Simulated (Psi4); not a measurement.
# One shape, several levels: C3H6O (cyclopropanol)

Wanted: a comparison of 5 runs (M06-2X/6-31G*, PBE0/6-31G*, TPSS/6-31G*, r2SCAN/6-31G*, wB97X/6-31G*) of C3H6O (cyclopropanol). 

The calculation is run with Psi4 1.11.

1 further run of the same task is left out (set aside as unsound or not needed).

## 1. The system as given

C3H6O has 10 atoms, charge 0, and is taken as a singlet. As SMILES, `OC1CC1`. One bond was lengthened or shortened from a relaxed shape.

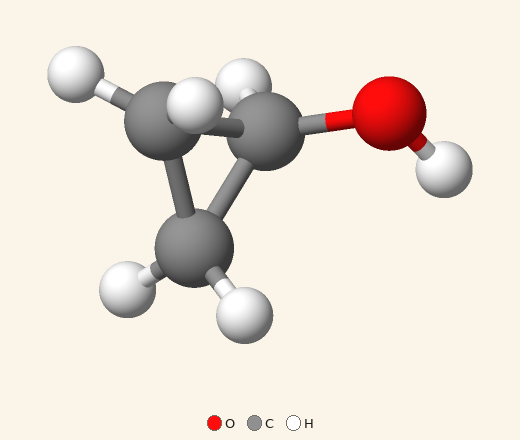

The structure, seen from a chosen angle (oxygen red, carbon grey, hydrogen white).

## 2. A single-point energy at M06-2X/6-31G(d) (spherical functions) (run 1)

c3h6o.json reads:

```json
{
 "schema_name": "qcschema_input",
 "schema_version": 1,
 "molecule": {
  "schema_name": "qcschema_molecule",
  "schema_version": 2,
  "symbols": ["O", "C", "C", "C", "H", "H", "H", "H", "H", "H"],
  "geometry": [-0.94531471, 1.89903681, -2.50601684, -0.79740584, 0.63940206, -0.19968169, 0.59356487, -1.81690175, -0.04837132, 1.73291854, 0.56880189, 1.00615255, -2.14202157, 1.02227947, -3.55351092, -2.67324437, 0.92366034, 1.21195695, -0.078006, -3.24920077, 1.25032406, 1.39433631, -2.52912063, -1.7921539, 1.85937901, 0.79178958, 3.03558613, 3.2581165, 1.41649524, -0.0615994],
  "molecular_charge": 0,
  "molecular_multiplicity": 1,
  "fix_symmetry": "c1"
 },
 "driver": "energy",
 "model": {
  "method": "m06-2x",
  "basis": "6-31G*"
 },
 "keywords": {
  "puream": true,
  "e_convergence": 1e-09,
  "d_convergence": 1e-08,
  "scf_type": "pk",
  "dft_radial_points": 99,
  "dft_spherical_points": 590,
  "scf_properties": ["DIPOLE", "MAYER_INDICES", "QUADRUPOLE"]
 }
}
```

Launch:

```console
$ psi4 --qcschema c3h6o.json -n 1 --memory 2200MB
```

stdout:

```text
[...]
  Running in c1 symmetry.
[...]
  Nuclear repulsion =  124.194797129190306
[...]
  Multiplicity = 1
[...]
  Nalpha       = 16
  Nbeta        = 16
[...]
    Number of basis functions: 68
[...]
   @RKS iter   1:  -192.81582645898044   -1.95334e-01   8.95062e-03 ADIIS/DIIS
[...]
   @RKS iter  11:  -192.99972107019244   -3.09797e-12   7.09036e-09 DIIS
[...]
    Orbital Energies [Eh]
    ---------------------
    Doubly Occupied:
       1A    -19.634931     2A    -10.603162     3A    -10.536312
       4A    -10.534662     5A     -1.148640     6A     -0.942278
       7A     -0.689641     8A     -0.666674     9A     -0.590828
      10A     -0.551158    11A     -0.503991    12A     -0.446873
      13A     -0.425780    14A     -0.398781    15A     -0.337510
      16A     -0.317432
[...]
  @RKS Final Energy:  -192.99972107019244
   => Energetics <=
    Nuclear Repulsion Energy =            124.1947971291903059
    One-Electron Energy =                -506.9761275327230123
    Two-Electron Energy =                 202.8171315680125986
    DFT Exchange-Correlation Energy =     -13.0355222346723387
    Empirical Dispersion Energy =           0.0000000000000000
    VV10 Nonlocal Energy =                  0.0000000000000000
    Total Energy =                       -192.9997210701924359
[...]
 Multipole Moments:
 ------------------------------------------------------------------------------------
     Multipole            Electronic (a.u.)      Nuclear  (a.u.)        Total (a.u.)
 ------------------------------------------------------------------------------------
 L = 1.  Multiply by 2.5417464519 to convert [e a0] to [Debye]
 Dipole X            :         -0.8340428            0.5511021           -0.2829408
 Dipole Y            :          1.3705420           -1.9009782           -0.5304362
 Dipole Z            :         -1.6049001            1.6242985            0.0193984
 Magnitude           :                                                    0.6014935
 L = 2.  Multiply by 1.3450342976 to convert [e a0^2] to [Debye ang]
 Quadrupole XX       :        -75.7234446           58.5367756          -17.1866690
 Quadrupole XY       :         21.4911589          -20.8555991            0.6355597
[...]
```

The result, in JSON:

```text
{
 "driver": "energy",
 "model": {
  "method": "m06-2x",
  "basis": "6-31G*"
 },
 "success": true,
 "return_result": -192.99972107019244,
 "properties": {
  "calcinfo_nbasis": 68,
  "calcinfo_nmo": 68,
  "calcinfo_nalpha": 16,
  "calcinfo_nbeta": 16,
  "calcinfo_natom": 10,
  "nuclear_repulsion_energy": 124.1947971291903,
  "return_energy": -192.99972107019244,
  "scf_one_electron_energy": -506.976127532723,
  "scf_two_electron_energy": 202.8171315680126,
  "scf_xc_energy": -13.035522234672339,
  "scf_dipole_moment": [-0.28294075794512086, -0.5304362421722606, 0.01939839328835591],
  "scf_total_energy": -192.99972107019244,
  "scf_iterations": 11
 }
}
```

Wall time 21 s (1 thread of Intel Xeon 6975P-C (Granite Rapids), shared host); peak memory 1.5 GiB.

## 3. A single-point energy at PBE0/6-31G(d) (spherical functions) (run 2)

input.in reads:

```
memory 2200 mb

molecule geom {
  0 1
  O     -0.500239     1.004927    -1.326127
  C     -0.421969     0.338357    -0.105667
  C      0.314101    -0.961463    -0.025597
  C      0.917021     0.300997     0.532433
  H     -1.133509     0.540967    -1.880437
  H     -1.414620     0.488780     0.641340
  H     -0.041279    -1.719403     0.661643
  H      0.737851    -1.338353    -0.948367
  H      0.983941     0.418997     1.606363
  H      1.724121     0.749577    -0.032597
  units angstrom
  symmetry c1
  no_reorient
  no_com
}

set {
  basis                6-31G*
  reference            rks
  puream               true
  e_convergence        1e-09
  d_convergence        1e-08
  scf_type             pk
  dft_radial_points    99
  dft_spherical_points 590
}

result, w = energy("pbe0", return_wfn=True)
oeprop(w, "MULLIKEN_CHARGES", "QUADRUPOLE", "WIBERG_LOWDIN_INDICES", title="PBE0")
```

Launch:

```console
$ psi4 input.in input.out -n 1
```

input.out:

```text
[...]
  Running in c1 symmetry.
[...]
  Nuclear repulsion =  124.194797137071689
[...]
  Multiplicity = 1
[...]
  Nalpha       = 16
  Nbeta        = 16
[...]
    Number of basis functions: 68
[...]
   @RKS iter   1:  -192.61722277357609   -1.18568e-01   1.04092e-02 ADIIS/DIIS
[...]
   @RKS iter  11:  -192.86591070453284   -5.96856e-13   2.13637e-09 DIIS
[...]
  @RKS Final Energy:  -192.86591070453284
   => Energetics <=
    Nuclear Repulsion Energy =            124.1947971370716886
    One-Electron Energy =                -507.0822999228614663
    Two-Electron Energy =                 210.4378306601542761
    DFT Exchange-Correlation Energy =     -20.4162385788973637
    Empirical Dispersion Energy =           0.0000000000000000
    VV10 Nonlocal Energy =                  0.0000000000000000
    Total Energy =                       -192.8659107045328369
[...]
 Multipole Moments:
 ------------------------------------------------------------------------------------
     Multipole            Electronic (a.u.)      Nuclear  (a.u.)        Total (a.u.)
 ------------------------------------------------------------------------------------
 L = 1.  Multiply by 2.5417464519 to convert [e a0] to [Debye]
 Dipole X            :         -3.5054167            3.2305076           -0.2749091
 Dipole Y            :        -10.4326250            9.9160109           -0.5166140
 Dipole Z            :         15.4144883          -15.4089345            0.0055537
 Magnitude           :                                                    0.5852315
 L = 2.  Multiply by 1.3450342976 to convert [e a0^2] to [Debye ang]
 Quadrupole XX       :        -76.0189386           58.8534152          -17.1655234
 Quadrupole XY       :         20.3059494          -19.8218058            0.4841436
[...]
  Mulliken Charges: (a.u.)
   Center  Symbol    Alpha    Beta     Spin     Total
       1     O     4.31824  4.31824  0.00000 -0.63648
       2     C     2.94688  2.94688  0.00000  0.10623
       3     C     3.19771  3.19771  0.00000 -0.39543
       4     C     3.18871  3.18871  0.00000 -0.37741
       5     H     0.29065  0.29065  0.00000  0.41869
       6     H     0.43864  0.43864  0.00000  0.12272
       7     H     0.40841  0.40841  0.00000  0.18318
       8     H     0.40519  0.40519  0.00000  0.18963
       9     H     0.40626  0.40626  0.00000  0.18748
      10     H     0.39930  0.39930  0.00000  0.20139
[...]
```

Wall time 11 s (1 thread of Intel Xeon 6975P-C (Granite Rapids), shared host); peak memory 1.3 GiB.

Runs 3 to 4 aren't shown in full; the table further down has their settings and results.

## 4. The energy at wB97X/6-31G(d) (spherical functions) (run 5)

calc.in reads:

```
memory 2.2 GB

molecule {
  O     -0.500239     1.004927    -1.326127
  C     -0.421969     0.338357    -0.105667
  C      0.314101    -0.961463    -0.025597
  C      0.917021     0.300997     0.532433
  H     -1.133509     0.540967    -1.880437
  H     -1.414620     0.488780     0.641340
  H     -0.041279    -1.719403     0.661643
  H      0.737851    -1.338353    -0.948367
  H      0.983941     0.418997     1.606363
  H      1.724121     0.749577    -0.032597
  symmetry c1
}

set puream true
set e_convergence 1e-09
set d_convergence 1e-08
set scf_type pk
set dft_radial_points 99
set dft_spherical_points 590

E, wfn = energy('wb97x/6-31G*', return_wfn=True)
oeprop(wfn, 'QUADRUPOLE', 'MULLIKEN_CHARGES', 'MAYER_INDICES')
```

Launch:

```console
$ psi4 -i calc.in -o calc.out -n 1
```

calc.out:

```text
[...]
  Running in c1 symmetry.
[...]
  Nuclear repulsion =  124.194797137071689
[...]
  Multiplicity = 1
[...]
  Nalpha       = 16
  Nbeta        = 16
[...]
    Number of basis functions: 68
[...]
   @RKS iter   1:  -192.89161901238995   -3.73176e-01   8.24749e-03 ADIIS/DIIS
[...]
   @RKS iter  11:  -193.04086963197147   -8.92442e-12   8.32112e-09 DIIS
[...]
  @RKS Final Energy:  -193.04086963197147
   => Energetics <=
    Nuclear Repulsion Energy =            124.1947971370716886
    One-Electron Energy =                -507.0550808754549053
    Two-Electron Energy =                 208.5761909598214743
    DFT Exchange-Correlation Energy =     -18.7567768534097503
    Empirical Dispersion Energy =           0.0000000000000000
    VV10 Nonlocal Energy =                  0.0000000000000000
    Total Energy =                       -193.0408696319714750
[...]
 Multipole Moments:
 ------------------------------------------------------------------------------------
     Multipole            Electronic (a.u.)      Nuclear  (a.u.)        Total (a.u.)
 ------------------------------------------------------------------------------------
 L = 1.  Multiply by 2.5417464519 to convert [e a0] to [Debye]
 Dipole X            :         -0.8319065            0.5511021           -0.2808044
 Dipole Y            :          1.3738559           -1.9009782           -0.5271223
 Dipole Z            :         -1.6098027            1.6242985            0.0144958
 Magnitude           :                                                    0.5974271
 L = 2.  Multiply by 1.3450342976 to convert [e a0^2] to [Debye ang]
 Quadrupole XX       :        -75.6799924           58.5367756          -17.1432168
 Quadrupole XY       :         21.4873596          -20.8555990            0.6317606
[...]
  Mulliken Charges: (a.u.)
   Center  Symbol    Alpha    Beta     Spin     Total
       1     O     4.31388  4.31388  0.00000 -0.62775
       2     C     2.94198  2.94198  0.00000  0.11604
       3     C     3.18516  3.18516  0.00000 -0.37032
       4     C     3.17580  3.17580  0.00000 -0.35159
       5     H     0.29396  0.29396  0.00000  0.41208
       6     H     0.44408  0.44408  0.00000  0.11184
       7     H     0.41470  0.41470  0.00000  0.17059
       8     H     0.41190  0.41190  0.00000  0.17620
       9     H     0.41271  0.41271  0.00000  0.17457
      10     H     0.40583  0.40583  0.00000  0.18834
[...]
```

Run time: 12 s. Hardware: 1 thread of Intel Xeon 6975P-C (Granite Rapids), shared host; peak memory 1.3 GiB.

## 5. The series

```csv
run,level,task,energy (Eh),dipole moment (D),HOMO energy (eV),LUMO energy (eV),wall time
1,M06-2X/6-31G* (spherical functions),energy,-192.999721,1.53,-8.64,3.35,21 s
2,PBE0/6-31G* (spherical functions),energy,-192.865911,1.49,-7.22,2.45,11 s
3,TPSS/6-31G* (spherical functions),energy,-193.117051,1.41,-5.75,1.66,29 s
4,r2SCAN/6-31G* (spherical functions),gradient,-192.971300,1.46,-6.02,1.86,30 s
5,wB97X/6-31G* (spherical functions),energy,-193.040870,1.52,-9.67,4.76,12 s
```

## 6. Outcome

```
            quantity          value
 run 5: total energy  -193.04087 Eh
run 5: dipole moment         1.52 D
  run 5: HOMO energy       -9.67 eV
  run 5: LUMO energy        4.76 eV
run 5: HOMO–LUMO gap       14.43 eV
```

What this shows: The dipole moment (its size) runs from 1.41 D (TPSS/6-31G*) to 1.53 D (M06-2X/6-31G*). The HOMO–LUMO gap runs from 7.41 eV (TPSS/6-31G*) to 14.43 eV (wB97X/6-31G*). Totals of different functionals can't be ranked against each other. All runs together took 1.7 min, the longest 30 s.
